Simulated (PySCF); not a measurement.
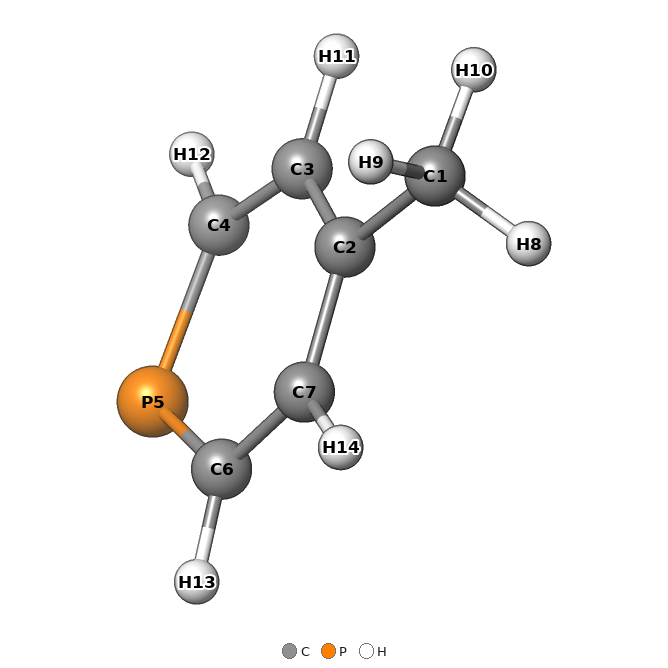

The geometry was computed by an optimisation with GFN2-xTB. No frequency run is at hand to confirm it as a minimum. Properties computed with B3LYP/pcJ-1 indirect spin-spin coupling, non-relativistic, gas phase (PySCF 2.14.0). Isotopes: 13C, 1H, 31P.

Give the spin–spin coupling constants of these pairs, with the number of bonds between them: C4/P5, P5/C6, C3/P5, P5/H12, P5/C7, P5/H13, C2/P5, P5/H11, P5/H14.

| pair | bonds apart | J (Hz) |
| --- | --- | --- |
| C4, P5 | 1 | −68.0 |
| P5, C6 | 1 | −68.3 |
| C3, P5 | 2 | −15.0 |
| P5, H12 | 2 | 43.5 |
| P5, C7 | 2 | −15.1 |
| P5, H13 | 2 | 43.9 |
| C2, P5 | 3 | 23.8 |
| P5, H11 | 3 | 6.9 |
| P5, H14 | 3 | 6.9 |

The geometry is semi-empirical. Around P such bond lengths and angles can be off by a tenth of an ångström or more and by several degrees, and values that hang on the shape move with them.

Cost: the B3LYP/pcJ-1 indirect spin-spin coupling run behind this (14 atoms in its input) took 67 s on one thread of Arm Neoverse V2, with a peak memory of 1 GiB. The host was shared, so the time is rough.
